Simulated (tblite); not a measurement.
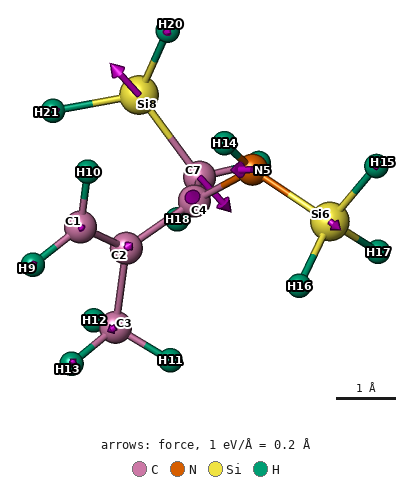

Starting geometry of C5H13NSi2 with the computed forces as purple arrows. The picture is a ball-and-stick view, seen at a tilt.

These are results of GFN2-xTB geometry optimisation, gas phase in tblite 0.8.0, not measurements. 

Question: What follows when this structure is relaxed?

Answer: It isn't relaxed: the largest force vector, on a C atom, is 4.33 eV/Å. The final displacements have little in common with the starting forces (cosine between the two patterns 0.10). After 180 geometry steps the energy has fallen by 133.8 kJ/mol. The largest move after the best rigid fit is that of an H atom, 1.56 Å. By element the largest moves are H 1.56 Å, C 0.95 Å, N 0.38 Å, Si 0.36 Å. Some distances before and after: C–Si 2.292 → 1.927 Å, N–Si 3.085 → 2.803 Å, C–Si 1.767 → 1.873 Å, C–C 1.461 → 1.534 Å. Among the angles between lasting bonds that change: C–C–Si 90.0° → 68.1°, N–Si–H 108.6° → 115.9°, H–C–H 104.5° → 111.6°. Among other motions, torsion angles change about C–C by about 20°.

Timing: the GFN2-xTB geometry optimisation behind this (21 atoms in its input) took 3 s of wall time on one thread of Arm Neoverse N1, with a peak memory of 0.18 GiB. The host was shared with other jobs, which can slow a run.
